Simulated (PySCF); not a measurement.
CH$_{3}$BrO$_{2}$, SMILES `Br.OC=O`.

Computed with PySCF, PBE/def2-TZVP, geometry: GFN2-xTB. GFN2-xTB bond lengths at metals and heavier atoms can be off by up to 0.1 Å and shapes distorted, which carries into these values.

Input script:

```python
import numpy as np
from pyscf import gto, scf, dft
from pyscf.scf import atom_ks, atom_hf
from scipy.linalg import block_diag
from pyscf.dispersion import dftd3

def solve(mol, dm0=None, hcore=None):
    mf = (dft.UKS if mol.spin else dft.RKS)(mol, xc='pbe')
    mf.grids.level = 3
    mf = mf.density_fit(auxbasis='def2-universal-jkfit')
    mf.conv_tol, mf.max_cycle = 1e-8, 80
    if hcore is not None:
        mf.get_hcore = lambda *args: hcore
    mf.kernel(dm0)
    if not mf.converged:
        mf = mf.newton().run(mf.mo_coeff, mf.mo_occ, max_cycle=30)
    assert mf.converged, 'SCF not converged'
    return mf

mol = gto.M(atom='''
Br    -1.74086     0.02186    -0.00483
H     -0.36819    -0.28810     0.02243
O      3.64927     0.06182    -0.02964
C      2.37385     0.34953     0.01894
O      1.47930    -0.45091     0.03482
H      3.80211    -0.89970    -0.05267
H      2.22444     1.43833     0.04401
''', basis='def2-tzvp', charge=0, spin=0, verbose=4)
mol_a = gto.M(atom='''
Br    -1.74086     0.02186    -0.00483
H     -0.36819    -0.28810     0.02243
ghost-O      3.64927     0.06182    -0.02964
ghost-C      2.37385     0.34953     0.01894
ghost-O      1.47930    -0.45091     0.03482
ghost-H      3.80211    -0.89970    -0.05267
ghost-H      2.22444     1.43833     0.04401
''', basis='def2-tzvp', charge=0, spin=0, verbose=4)
mol_b = gto.M(atom='''
ghost-Br    -1.74086     0.02186    -0.00483
ghost-H     -0.36819    -0.28810     0.02243
O      3.64927     0.06182    -0.02964
C      2.37385     0.34953     0.01894
O      1.47930    -0.45091     0.03482
H      3.80211    -0.89970    -0.05267
H      2.22444     1.43833     0.04401
''', basis='def2-tzvp', charge=0, spin=0, verbose=4)
ab, a, b = solve(mol), solve(mol_a), solve(mol_b)
e_int = ab.e_tot - a.e_tot - b.e_tot
print('counterpoise-corrected interaction energy / kcal/mol', e_int * 627.5095)
def disp(atoms, charge):
    m = gto.M(atom=atoms, charge=charge, basis='sto-3g', spin=None, unit='Bohr', verbose=0)
    return dftd3.DFTD3Dispersion(m, xc='pbe', version='d3bj').get_dispersion()['energy']
e_disp = disp(mol._atom, mol.charge) - disp(mol._atom[:2], mol_a.charge) - disp(mol._atom[2:], mol_b.charge)
print('D3(BJ) part / kcal/mol', e_disp * 627.5095)
# spherically averaged free atoms, for the promolecule
atm = atom_ks.get_atm_nrks(mol, xc='pbe')
pro = block_diag(*[(atm[a[0]][2] * atm[a[0]][3]) @ atm[a[0]][2].T for a in mol._atom])
np.savez('result.npz', e_int=e_int, e_disp=e_disp, dm_a=a.make_rdm1(), dm_b=b.make_rdm1(), c=ab.mo_coeff, occ=ab.mo_occ, eps=ab.mo_energy, pro=pro, d=[f.dip_moment(verbose=0) for f in (ab, a, b)])
```

Launched as:

```sh
OMP_NUM_THREADS=1 python input.py
```

The run took 51 s on 1 thread of Intel(R) Xeon(R) Processor @ 2.70GHz, on a shared host, peak memory 0.55 GiB.

Partitions, critical points and surface values were worked out afterwards from this run's density.

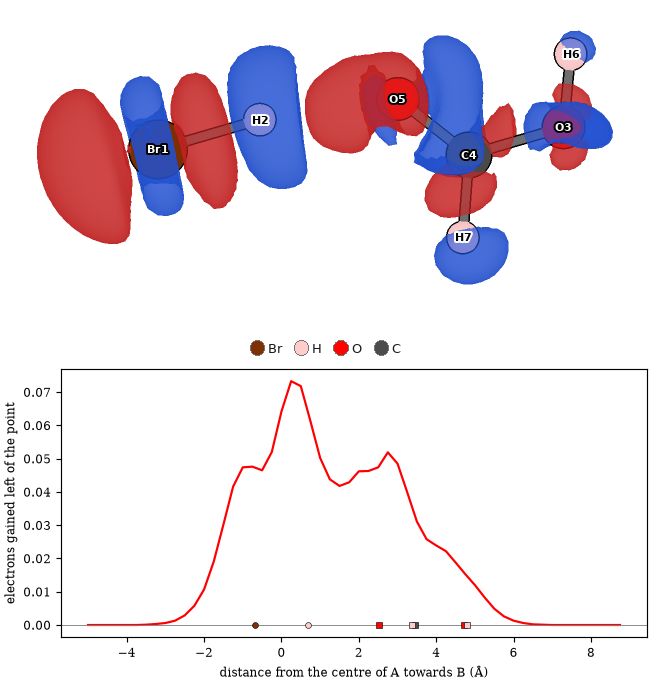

Density of the complex less the densities of the two fragments at the same geometry, ±0.004 e/Å³ (red: gain, blue: loss). Fragment A: HBr (atoms 1–2); fragment B: H2CO2. Below: the charge-displacement curve along the line of centres (A on the left).

Question: How is the density rearranged on binding?

Answer: Hirshfeld charges show 0.043 e passing from B to A. By Hirshfeld charges, electrons gather most on Br1 (−0.066 e) and leave H2 most (+0.022 e); 0.12 e is displaced in all, which induces a dipole of 1.45 D.

Question: What is the interaction energy, and which contacts carry it?

Answer: The counterpoise-corrected interaction energy of the frozen fragments is −4.2 kcal/mol without dispersion correction and −5.0 kcal/mol with D3(BJ). The pair geometry is semi-empirical, not a minimum at this level. Contacts: H2···O5, hydrogen bond, 1.85 Å, ρ = 0.032 a.u. The pose is a local one from a semi-empirical search, not shown to be the most stable.
